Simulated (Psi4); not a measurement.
**Single-point calculation of GeBH$_{3}$Cl$_{2}$ (charge +1)**

System: GeBH$_{3}$Cl$_{2}$, charge +1, multiplicity 2.
Method: B3LYP/cc-pVDZ, UKS (Psi4 1.11).

The geometry is that of the parent species in another charge or spin state. The geometry comes from this level: PBE0-D4/def2-TZVP.

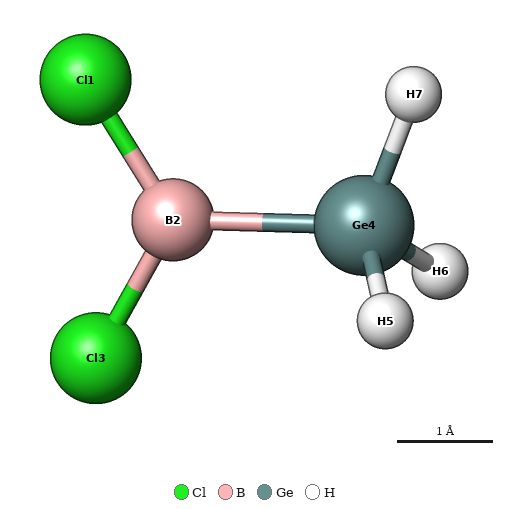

*The structure (ball-and-stick view, seen at a tilt; atoms are numbered from 1 in the order of the input). Sticks mark near contacts.*

### Input file (job.in)
```
memory 1600 MB

molecule geom {
  1 2
  Cl     1.749500    -1.428200     1.208700
  B      0.206400    -1.021900     0.511500
  Cl    -1.082400    -2.191800     0.604700
  Ge    -0.123100     0.798500    -0.412200
  H     -0.556200     0.560600    -1.868300
  H     -1.266100     1.534300     0.306700
  H      1.133300     1.680500    -0.396700
  units angstrom
  symmetry c1
}

set basis cc-pVDZ
set reference uks
set puream true
set scf_type pk
set dft_radial_points 25
set dft_spherical_points 50
set maxiter 100

energy("b3lyp")
print_variables()
```

Launch command:
```bash
psi4 job.in job.out -n 1
```

### Output
```
Psi4 1.11 release

   => Loading Basis Set <=

    Name: CC-PVDZ
    Role: ORBITAL
    Keyword: BASIS

         ---------------------------------------------------------
                                   SCF
                              UKS Reference
                        1 Threads,   1525 MiB Core
         ---------------------------------------------------------

  ==> Geometry <==

    Molecular point group: c1
    Full point group: C1

    Geometry (in Angstrom), charge = 1, multiplicity = 2:

       Center              X                  Y                   Z               Mass
    ------------   -----------------  -----------------  -----------------  -----------------
         CL           1.649393677333    -0.953148619288     0.976896476741    34.968852682000
         B            0.106293677333    -0.546848619288     0.279696476741    11.009305360000
         CL          -1.182506322667    -1.716748619288     0.372896476741    34.968852682000
         GE          -0.223206322667     1.273551380712    -0.644003523259    73.921177761000
         H           -0.656306322667     1.035651380712    -2.100103523259     1.007825032230
         H           -1.366206322667     2.009351380712     0.074896476741     1.007825032230
         H            1.033193677333     2.155551380712    -0.628503523259     1.007825032230

  Running in c1 symmetry.

  Rotational constants: A =      0.10339  B =      0.05051  C =      0.03436 [cm^-1]
  Rotational constants: A =   3099.62230  B =   1514.23746  C =   1030.19619 [MHz]
  Nuclear repulsion =  367.128455884468622

  Charge       = 1
  Multiplicity = 2
  Electrons    = 73
  Nalpha       = 37
  Nbeta        = 36

  ==> Algorithm <==

  SCF Algorithm Type is PK.
  DIIS enabled.
  MOM disabled.
  Fractional occupation disabled.
  Guess Type is SAD.
  Energy threshold   = 1.00e-06
  Density threshold  = 1.00e-06
  Integral threshold = 1.00e-12

  ==> Primary Basis <==

  Basis Set: CC-PVDZ
    Blend: CC-PVDZ
    Number of shells: 42
    Number of basis functions: 92
    Number of Cartesian functions: 97
    Spherical Harmonics?: true
    Max angular momentum: 2

  ==> DFT Potential <==

   => LibXC <=

    Version 7.1.2

   => Composite Functional: B3LYP <=

    B3LYP Hyb-GGA Exchange-Correlation Functional

    Deriv               =              1
    GGA                 =           TRUE
    Meta                =          FALSE

    Exchange Hybrid     =           TRUE
    MP2 Hybrid          =          FALSE

   => Exchange Functionals <=

    0.0800   Slater exchange
    0.7200         Becke 88

   => Exact (HF) Exchange <=

    0.2000               HF

   => Correlation Functionals <=

    0.1900   Vosko, Wilk & Nusair (VWN5_RPA)
    0.8100   Lee, Yang & Parr

   => LibXC Density Thresholds  <==

    XC_HYB_GGA_XC_B3LYP:  1.00E-15

   => Molecular Quadrature <=

    Radial Scheme          =       TREUTLER
    Pruning Scheme         =           NONE
    Nuclear Scheme         =       TREUTLER

    Blocking Scheme        =         OCTREE
    BS radius alpha        =              1
    Pruning alpha          =              1
    Radial Points          =             25
    Spherical Points       =             50
    Total Points           =           8447
    Total Blocks           =            102
    Max Points             =            248
    Max Functions          =             92
    Weights Tolerance      =       1.00E-15

  ==> Integral Setup <==

  Using in-core PK algorithm.
   Calculation information:
      Number of atoms:                   7
      Number of AO shells:              42
      Number of primitives:            227
      Number of atomic orbitals:        97
      Number of basis functions:        92

      Integral cutoff                 1.00e-12
      Number of threads:                 1

  Performing in-core PK
  Using 18305562 doubles for integral storage.
  We computed 384805 shell quartets total.
  Whereas there are 408156 unique shell quartets.

  ==> DiskJK: Disk-Based J/K Matrices <==

    J tasked:                  Yes
    K tasked:                  Yes
    wK tasked:                  No
    Memory [MiB]:             1123
    Schwarz Cutoff:          1E-12

  Cached 100.0% of DFT collocation blocks in 0.020 [GiB].

  Minimum eigenvalue in the overlap matrix is 5.3426562443E-03.
  Reciprocal condition number of the overlap matrix is 1.2969989588E-03.
    Using symmetric orthogonalization.

  ==> Pre-Iterations <==

  SCF Guess: Superposition of Atomic Densities via on-the-fly atomic UHF (no occupation information).

   -------------------------
    Irrep   Nso     Nmo
   -------------------------
     A         92      92
   -------------------------
    Total      92      92
   -------------------------

  ==> Iterations <==

                        Total Energy        Delta E     RMS |[F,P]|

   @UKS iter SAD: -3020.74333581603196   -3.02074e+03   0.00000e+00
   @UKS iter   1: -3022.89322173935216   -2.14989e+00   1.32396e-02 ADIIS/DIIS
   @UKS iter   2: -3022.52869829334986    3.64523e-01   1.88107e-02 ADIIS/DIIS
   @UKS iter   3: -3023.73984657409619   -1.21115e+00   2.15431e-03 ADIIS/DIIS
   @UKS iter   4: -3023.76057668132671   -2.07301e-02   1.27005e-03 ADIIS/DIIS
   @UKS iter   5: -3023.76914437423784   -8.56769e-03   6.14275e-04 ADIIS/DIIS
   @UKS iter   6: -3023.77116385130103   -2.01948e-03   1.74493e-04 ADIIS/DIIS
   @UKS iter   7: -3023.77133688677759   -1.73035e-04   7.01702e-05 DIIS
   @UKS iter   8: -3023.77136267893411   -2.57922e-05   4.45319e-05 DIIS
   @UKS iter   9: -3023.77137460275253   -1.19238e-05   7.40049e-06 DIIS
   @UKS iter  10: -3023.77137532991901   -7.27166e-07   3.84127e-06 DIIS
   @UKS iter  11: -3023.77137554092724   -2.11008e-07   1.63873e-06 DIIS
   @UKS iter  12: -3023.77137557456035   -3.36331e-08   7.21485e-07 DIIS
  Energy and wave function converged.

  ==> Post-Iterations <==

   Electrons on quadrature grid:
      Nalpha   =   36.9969936266 ; deviation = -3.006e-03
      Nbeta    =   35.9969481734 ; deviation = -3.052e-03
      Ntotal   =   72.9939418000 ; deviation = -6.058e-03

   @Spin Contamination Metric:   2.501508031E-03
   @S^2 Expected:                7.500000000E-01
   @S^2 Observed:                7.525015080E-01
   @S   Expected:                5.000000000E-01
   @S   Observed:                5.000000000E-01

    Orbital Energies [Eh]
    ---------------------

    Alpha Occupied:

       1A   -399.002833     2A   -101.800501     3A   -101.799060
       4A    -50.056642     5A    -44.575814     6A    -44.573498
       7A    -44.573401     8A     -9.718673     9A     -9.717278
      10A     -7.480767    11A     -7.479375    12A     -7.473776
      13A     -7.472913    14A     -7.472338    15A     -7.471538
      16A     -7.114367    17A     -6.466985    18A     -4.643497
      19A     -4.635429    20A     -4.635184    21A     -1.462833
      22A     -1.459091    23A     -1.458814    24A     -1.452767
      25A     -1.452580    26A     -1.107494    27A     -1.071904
      28A     -0.812519    29A     -0.725801    30A     -0.668433
      31A     -0.629183    32A     -0.609777    33A     -0.559153
      34A     -0.559039    35A     -0.550849    36A     -0.542066
      37A     -0.537739

    Alpha Virtual:

      38A     -0.303162    39A     -0.169580    40A     -0.165344
      41A     -0.137751    42A     -0.122089    43A     -0.104946
      44A     -0.068257    45A      0.004573    46A      0.027802
      47A      0.070094    48A      0.080131    49A      0.095027
      50A      0.100883    51A      0.132073    52A      0.168665
      53A      0.192612    54A      0.242077    55A      0.253885
      56A      0.279476    57A      0.287710    58A      0.293291
      59A      0.302932    60A      0.329600    61A      0.352653
      62A      0.357945    63A      0.370245    64A      0.414980
      65A      0.447625    66A      0.479623    67A      0.491348
      68A      0.505977    69A      0.565130    70A      0.568693
      71A      0.603702    72A      0.605731    73A      0.659387
      74A      0.680249    75A      0.685659    76A      0.715381
      77A      0.802937    78A      0.862743    79A      0.918480
      80A      1.018518    81A      1.027315    82A      1.096525
      83A      1.122511    84A      1.142102    85A      1.194044
      86A      1.274799    87A      1.298249    88A      1.447998
      89A      1.484885    90A      1.591977    91A      1.714190
      92A      1.723951

    Beta Occupied:

       1A   -399.002373     2A   -101.798711     3A   -101.797312
       4A    -50.056318     5A    -44.574639     6A    -44.573301
       7A    -44.573188     8A     -9.716843     9A     -9.715493
      10A     -7.477170    11A     -7.475810    12A     -7.471824
      13A     -7.470476    14A     -7.470309    15A     -7.469003
      16A     -7.110873    17A     -6.466071    18A     -4.640870
      19A     -4.635141    20A     -4.634873    21A     -1.459791
      22A     -1.457573    23A     -1.457338    24A     -1.452539
      25A     -1.452354    26A     -1.097170    27A     -1.060496
      28A     -0.790006    29A     -0.717661    30A     -0.655657
      31A     -0.605840    32A     -0.605038    33A     -0.555170
      34A     -0.550779    35A     -0.544395    36A     -0.527509

    Beta Virtual:

      37A     -0.457463    38A     -0.294072    39A     -0.160279
      40A     -0.154579    41A     -0.131863    42A     -0.119160
      43A     -0.096788    44A     -0.062922    45A      0.009938
      46A      0.029970    47A      0.072099    48A      0.082258
      49A      0.104237    50A      0.105746    51A      0.142716
      52A      0.178895    53A      0.200654    54A      0.250360
      55A      0.257903    56A      0.282789    57A      0.290029
      58A      0.297965    59A      0.309412    60A      0.333866
      61A      0.358908    62A      0.361902    63A      0.372391
      64A      0.425623    65A      0.456435    66A      0.490776
      67A      0.499617    68A      0.518034    69A      0.574552
      70A      0.577474    71A      0.616048    72A      0.617385
      73A      0.665858    74A      0.684978    75A      0.691881
      76A      0.721854    77A      0.809890    78A      0.867787
      79A      0.922641    80A      1.027339    81A      1.032319
      82A      1.101573    83A      1.133487    84A      1.151190
      85A      1.199585    86A      1.280624    87A      1.303683
      88A      1.452837    89A      1.490272    90A      1.597228
      91A      1.719481    92A      1.728711

    Final Occupation by Irrep:
              A
    DOCC [    36 ]
    SOCC [     1 ]
    NA   [    37 ]
    NB   [    36 ]

  @UKS Final Energy: -3023.77137557456035

   => Energetics <=

    Nuclear Repulsion Energy =            367.1284558844686217
    One-Electron Energy =               -4915.0395514009796898
    Two-Electron Energy =                1637.1356240869304202
    DFT Exchange-Correlation Energy =    -112.9959041449796757
    Empirical Dispersion Energy =           0.0000000000000000
    VV10 Nonlocal Energy =                  0.0000000000000000
    Total Energy =                      -3023.7713755745598974

  UHF NO Occupations:
  HONO-2 :   35  A 1.9995703
  HONO-1 :   36  A 1.9994884
  HONO-0 :   37  A 1.0000000
  LUNO+0 :   38  A 0.0005116
  LUNO+1 :   39  A 0.0004297
  LUNO+2 :   40  A 0.0001247
  LUNO+3 :   41  A 0.0000539

Computation Completed

Properties will be evaluated at   0.000000,   0.000000,   0.000000 [a0]

Properties computed using the SCF density matrix

 Multipole Moments:

 ------------------------------------------------------------------------------------
     Multipole            Electronic (a.u.)      Nuclear  (a.u.)        Total (a.u.)
 ------------------------------------------------------------------------------------

 L = 1.  Multiply by 2.5417464519 to convert [e a0] to [Debye]
 Dipole X            :         -0.6290643            0.6361425            0.0070782
 Dipole Y            :          4.0452644           -4.0974891           -0.0522247
 Dipole Z            :         -2.0208803            2.0468366            0.0259563
 Magnitude           :                                                    0.0587473

 ------------------------------------------------------------------------------------

	total time  =         31 seconds =       0.52 minutes

  Variable Map:
  ----------------------------------------------------------------------------
  "CURRENT ENERGY"              =>   -3023.771375574560
  "CURRENT REFERENCE ENERGY"    =>   -3023.771375574560
  "DD SOLVATION ENERGY"         =>       0.000000000000
  "DFT FUNCTIONAL TOTAL ENERGY" =>   -3023.771375574560
  "DFT TOTAL ENERGY"            =>   -3023.771375574560
  "DFT VV10 ENERGY"             =>       0.000000000000
  "DFT XC ENERGY"               =>    -112.995904144980
  "GRID ELECTRONS ALPHA"        =>      36.996993626614
  "GRID ELECTRONS BETA"         =>      35.996948173432
  "GRID ELECTRONS TOTAL"        =>      72.993941800046
  "NUCLEAR REPULSION ENERGY"    =>     367.128455884469
  "ONE-ELECTRON ENERGY"         =>   -4915.039551400980
  "PCM POLARIZATION ENERGY"     =>       0.000000000000
  "PE ENERGY"                   =>       0.000000000000
  "SCF ITERATION ENERGY"        =>   -3023.771375574560
  "SCF ITERATIONS"              =>      12.000000000000
  "SCF TOTAL ENERGY"            =>   -3023.771375574560
  "TWO-ELECTRON ENERGY"         =>    1637.135624086930
  "XC GRID RADIAL POINTS"       =>      25.000000000000
  "XC GRID SPHERICAL POINTS"    =>      50.000000000000
  "XC GRID TOTAL POINTS"        =>    8447.000000000000

  Array Variable Map:
  ----------------------------------------------------------------------------
  "CURRENT DIPOLE"              =>       0.007078222763 ... 0.025956274163 1 by 3
  "SCF DIPOLE"                  =>       0.007078222763 ... 0.025956274163 1 by 3
  "SCF TOTAL ENERGIES"          =>   -3020.743335816032 ... -3023.771375574560 1 by 13

    Psi4 run time: 0:00:30.69
```

### Key numbers

```tsv
quantity	value
outcome	converged
total energy	−3023.771376 hartree
basis functions	92
⟨S²⟩	0.753
hardware	1 thread of Intel Xeon @ 2.60GHz (Ice Lake), 24 GiB of memory available, shared host
wall time	32 s
peak memory	0.57 GiB
```

### Notes

Settings noted for this run: grid set to [25, 50] (from [15, 26]); partner set to cation (from base). These settings are looser than, or depart from, a standard set-up, so the numbers are not reference values for this system.
